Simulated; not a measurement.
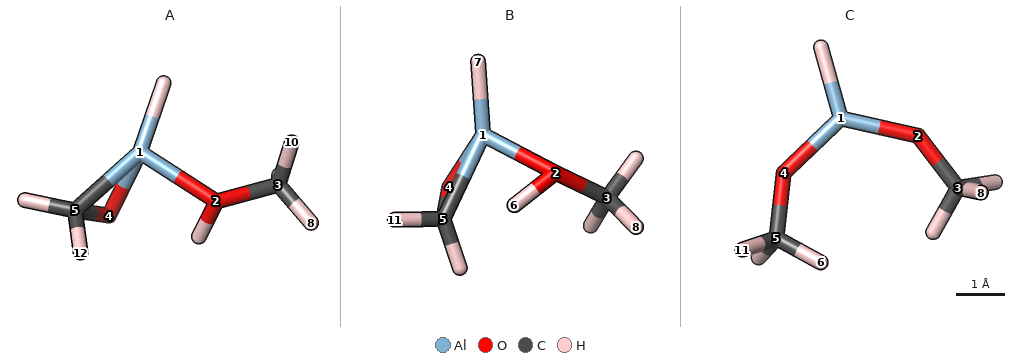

Three geometries of C2H7AlO2: a saddle point and the two minima that it joins, in shuffled order. A stick model, seen face on. Sticks join atoms that are closer than about 1.2 times the sum of their covalent radii (a little more with hydrogen).

Stationary points at PBE0-D4/def2-TZVP, single-point energies with PBE-QIDH, wB97M-V, CCSD(T)/CBS, r2SCAN0-D4 (def2-TZVPP where no basis is named). The energies are electronic, without zero-point or thermal terms, and both ends are the minima reached downhill from the saddle, with any fragments still in contact. CCSD(T)/CBS stands for a frozen-core estimate: MP2 correlation extrapolated from def2-TZVPP and def2-QZVPP, CCSD(T) minus MP2 from the smaller set.

Identify the saddle point and describe the reaction.

Frame B is the saddle point. From C over the saddle to A, bonds form: Al–C (2.89 → 1.98 → 1.89 Å), H–O (3.41 → 1.12 → 0.98 Å). A bond breaks: C–H (1.10 → 1.66 → 2.76 Å). Bonds that stay but change much: Al–O (1.68 → 1.87 → 1.95 Å). The saddle has one imaginary mode, 947i cm⁻¹. With PBE-QIDH the barrier is 68.7 kcal/mol from C and 9.8 kcal/mol from A, and A lies 58.9 kcal/mol above C.

| level | barrier from C (kcal/mol) | barrier from A (kcal/mol) | A less C (kcal/mol) |
| --- | --- | --- | --- |
| PBE-QIDH | 68.7 | 9.8 | 58.9 |
| wB97M-V | 67.9 | 10.3 | 57.7 |
| CCSD(T)/CBS | 68.9 | 10.9 | 58.0 |
| r2SCAN0-D4 | 68.0 | 9.3 | 58.7 |

Against CCSD(T)/CBS, PBE-QIDH comes closest on the barrier from C (−0.2 kcal/mol) and wB97M-V misses most (−1.0 kcal/mol).

Cost: 12 of the runs behind this (inputs of 12 atoms) needed 2.2 to 77 s of wall time each (median 3.2 s), on 8 threads of Arm Neoverse V2. Of these: r2SCAN0-D4/def2-TZVPP (3 runs), 2.2 s each; wB97M-V/def2-TZVPP (3 runs), 3.7 to 4 s each; PBE0-D4/def2-TZVP vibrational analysis (3 runs), 73 to 77 s each. Launch command: `dft run in.yaml --threads 8 --pin off --events-out ev --progress --plain --max-ram 19148MiB`. This isn't a like-for-like benchmark. The hosts were shared with other jobs. The program was a development build.
